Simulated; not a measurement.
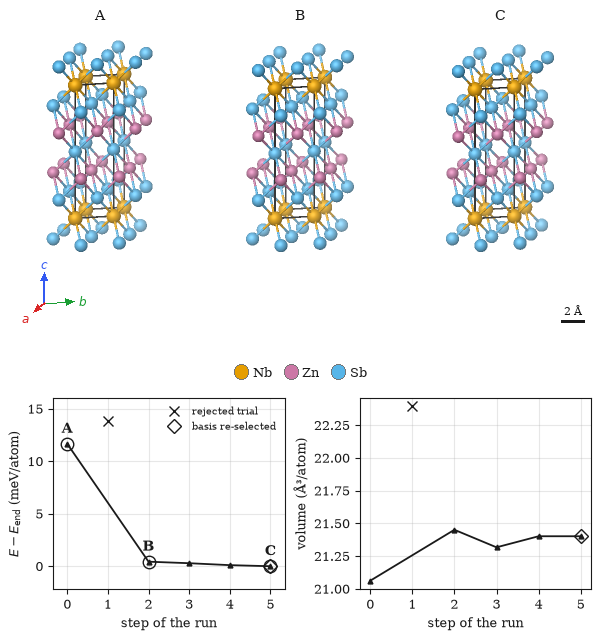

Frames of a relaxation of a crystal of NbZn$_{2}$Sb$_{3}$ (built on the CaSm2S3-164 type type), marked on the history of the run. Style: ball-and-stick. Shown: the cell of the calculation, slightly off an axis.

All numbers below come from an electronic-structure code, DFT, r2SCAN+rVV10, plane waves, PAW. (plane-wave cutoff 500 eV; k-point mesh 12 × 12 × 2; occupations fermi dirac; smearing width 0.03 eV; no spin polarisation; cell and atoms relaxed; force threshold 0.01 eV/Å; at most 120 steps)

What happens along the run?

Answer. The largest moves relative to the cell, 0.045 Å, are those of Zn atoms. Largest moves by element: Zn 0.045 Å, Sb 0.044 Å. Nb stays in place. Cell: a = b 3.482 → 3.565 Å (+2.4 %), c 12.036 → 11.670 Å (−3.0 %). Volume +1.6 %. Near-neighbour distances that change, for instance: Sb–Zn 2.837 → 2.798 Å, Nb–Sb 2.826 → 2.849 Å, Sb–Zn 2.857 → 2.848 Å. Among the angles between lasting bonds that change: Zn–Sb–Zn 104.3° → 100.9°, Zn–Sb–Zn 75.7° → 79.1°, Sb–Zn–Sb 75.7° → 79.1°. The space group stays P-3m1 (No. 164). The energy falls by 11.7 meV per atom in 3 accepted moves (5 points after the start). Largest force component: 0.19 eV/Å at the start, 0.0081 eV/Å at the end. Pressure: 1.50 GPa at the start and 0.01 GPa at the end. The line search rejected the trial step at point 1 of the run. The SCF was repeated once at an unchanged geometry on a basis and grid sized afresh for the cell, which shifted the energy by 0.1 meV per atom at most. Cost: 4.1 min on 2 threads of Intel(R) Xeon(R) Processor @ 2.50GHz (Skylake/Cascade Lake), with other jobs on the host, peak memory 1 GiB. From step 0 to 2: Sb atoms move most (0.04 Å), volume +1.8 %, energy −11.2 meV per atom. From step 2 to 5: volume −0.2 %, energy −0.4 meV per atom.

```csv
step,"E − E(0), meV/atom","largest force component, eV/Å","pressure, GPa","volume, Å³/atom",note
0,0.00,0.1930,1.50,21.062,
1,2.18,0.3670,-3.59,22.393,rejected
2,-11.23,0.0283,-0.28,21.451,
3,-11.38,0.0611,0.22,21.317,
4,-11.56,0.0081,0.01,21.402,
5,-11.67,0.0081,0.01,21.402,"same geometry, new basis"
```
